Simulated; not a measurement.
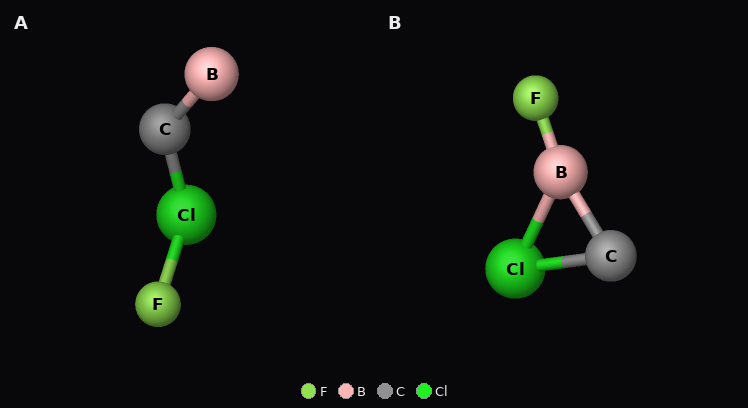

2 stationary structures of one formula. Charge +1, singlet. Geometries: PBE-D4/def2-SVP. Electronic energies: PBE-D4/def2-SVP, without zero-point energy. No frequency run is at hand to confirm each as a minimum.

**Which structure is the most stable?**

B is lowest (Cs); A lies 5.840 eV above it (C1).

Timing: of two timed runs behind this (inputs of 4 atoms), the shorter took 3.1 s of wall time and the longer 12 s, on 2 threads of AMD EPYC 9R45. The hosts were shared with other jobs. The program was a development build.
